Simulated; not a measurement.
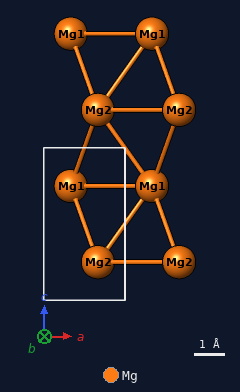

Starting structure of crystalline Mg (built on the hcp type) (coarse preliminary run). Style: ball-and-stick. Shown: the cell of the calculation, repeated 2 × 1 × 2 with one cell outlined, along the b axis.

These are results of an electronic-structure code, DFT PBE, scalar-relativistic, plane waves, PAW, not measurements.

Input
```yaml
crystal:
  lattice:
    - [3.21, 0.0, 0.0]
    - [-1.605, 2.7799415461, 0.0]
    - [0.0, 0.0, 5.21304]
  atoms:
    - { symbol: Mg, position: [0.3333333333, 0.6666666667, 0.75] }
    - { symbol: Mg, position: [0.6666666667, 0.3333333333, 0.25] }
basis:
  ecutwfc: 600
  ecutrho_ratio: 5
kpoints:
  mp_grid: { grid: [8, 8, 4] }
hamiltonian:
  xc: pbe
scf:
  occupations: { method: gaussian, width: 0.05 }
output:
  forces: true
  stress: true
  eigenvalues: true
relax:
  f_tol: 0.03
  max_steps: 60
  cell: { stress_tol: 0.3 }
```

Where does the relaxation end?

After 1 accepted move (2 points after the start) the energy has fallen by 2.1 meV per cell of the calculation. All forces vanish by symmetry, so only the cell relaxes. Pressure: −0.53 GPa at the start and −0.10 GPa at the end. At 1 point the geometry stayed and the basis and grid were re-selected for the new cell (energy shift of less than 0.05 meV per cell of the calculation at most each time). The atoms keep their places relative to the cell (all moves are under 0.005 Å). The drawn cell changes as follows: a = b 3.210 → 3.185 Å (−0.8 %), c 5.213 → 5.231 Å (+0.3 %); the volume changes by −1.2 %. Near-neighbour distances that change, for instance: Mg1–Mg1 3.210 → 3.185 Å. The space group stays P6_3/mmc (No. 194).

History of the run:

```csv
step,"E − E(0), meV/atom","pressure, GPa","volume, Å³/atom",note
0,0.00,-0.53,23.260,
1,-1.06,-0.10,22.980,
2,-1.05,-0.10,22.980,"same geometry, new basis"
```

The structure at the end:

```xyz
2
Lattice="3.1852 0.0000 0.0000 -1.5926 2.7585 0.0000 0.0000 0.0000 5.2309" Properties=species:S:1:pos:R:3 pbc="T T T"
Mg    0.0000    1.8390    3.9232
Mg    1.5926    0.9195    1.3077
```

Time and hardware: a run of the PBE cell relaxation behind this (2 atoms in its input) took 3.1 s on 4 threads (processor not recorded). The program was a development build.
